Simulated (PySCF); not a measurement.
# C₃H₉BF₂Si (SMILES C[C@H](F)CB[SiH2]F): what the fields show

The calculation's input:

```
{"job": {"kind": "nmr", "xc": "PBE0", "basis": "pcSseg-1"}, "charge": 0, "multiplicity": 1}
C     -2.614822    -0.153966     0.229286
C     -1.294781    -0.736447    -0.253642
F     -1.069370    -1.925389     0.429718
C     -0.102107     0.190080    -0.012990
B      1.305607    -0.332514    -0.486012
Si     2.921235     0.617974     0.068820
F      2.485723     1.931234     0.927932
H     -2.854514     0.742053    -0.336346
H     -2.547313     0.097717     1.285415
H     -3.413871    -0.879594     0.097032
H     -1.360621    -1.021318    -1.312114
H     -0.081076     0.447549     1.051336
H     -0.304245     1.138621    -0.522894
H      1.351882    -1.271820    -1.185994
H      3.831768    -0.056806     0.997670
H      3.738906     1.221569    -0.988628
```

Launched as:

```sh
OMP_NUM_THREADS=1 python probes_run.py task.json out
```

Geometry: GFN2-xTB.

Method: PBE0/pcSseg-1, SCF density, gas phase, non-relativistic in PySCF 2.14.0.

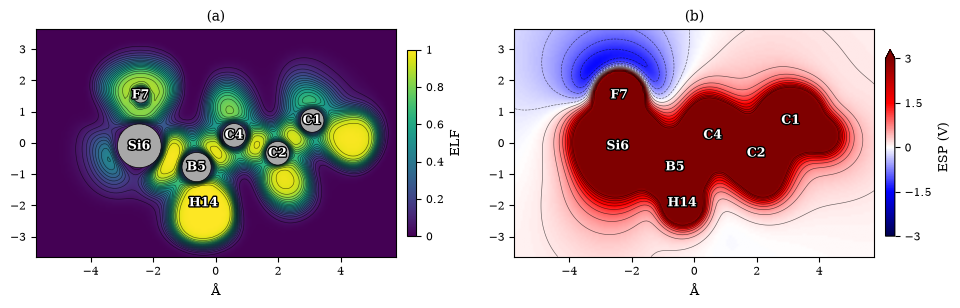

Figure 1. (a) electron localisation function; (b) molecular electrostatic potential on the plane of atoms Si6, B5 and H14. Grey discs cover the atomic cores in the ELF map.

Q: Read the bonding off the picture.

A:
- The plane passes through C, B, Si, F and H nuclei.
- C–C (1.52 Å): the ELF peaks at about 0.95 between the atoms (a covalent bond).
- C–B (1.57 Å): the ELF peaks at about 0.95 between the atoms; localised, covalent bonding.
- Si–F (1.63 Å): the ELF peaks at about 0.85 in the valence shell of F, 0.5 Å from its nucleus, and is about 0.55 at the midpoint.
- Si–B (1.95 Å): the ELF peaks at about 1 between the atoms: a shared electron pair.
- B–H (1.17 Å): the ELF climbs to about 1 towards the hydrogen, as it does in any bond to H; a covalent bond by its length.
- The ELF also peaks beside F7, away from the bonds: lone-pair regions.
- In this plane, outside the dense part of the molecule, the potential is most negative (−1.5 V) near F7.

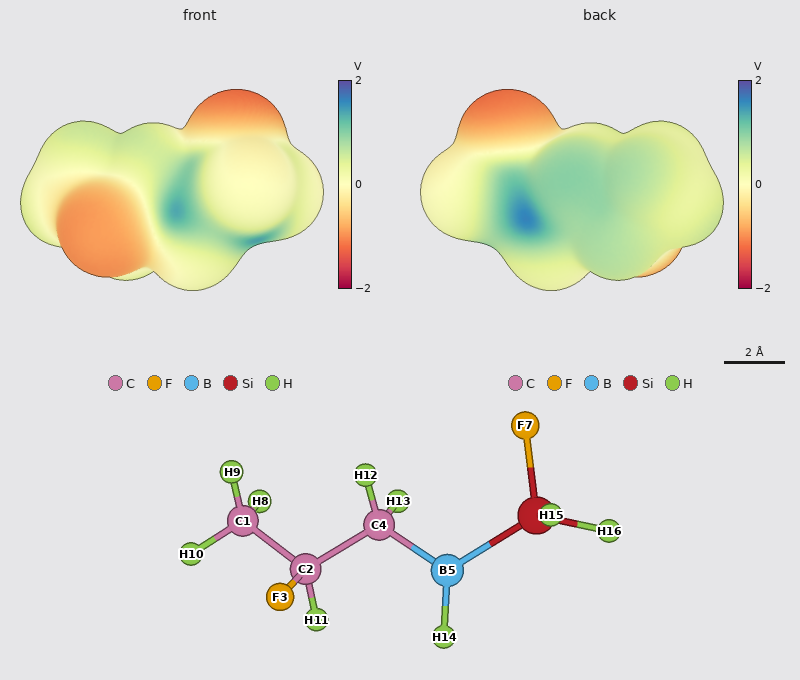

Figure 2. The molecular electrostatic potential painted on the density surface at 0.001 e/bohr³, seen from the front and from behind; red is negative and blue positive. The bare structure is drawn below in the same view.

Q: Where is the surface potential most negative and most positive?

A: The most negative region (about −1.2 V) lies over F7, the most positive (about +1.5 V) over B5.

Q: How polar is the molecule by this calculation?

A: Its dipole moment is 2.02 D.

Timing: the PBE0/pcSseg-1 NMR shielding run behind this (16 atoms in its input) took 30 s (wall time) on one thread of Arm Neoverse V1, with a peak memory of 0.76 GiB. The host was shared, so the time is rough.
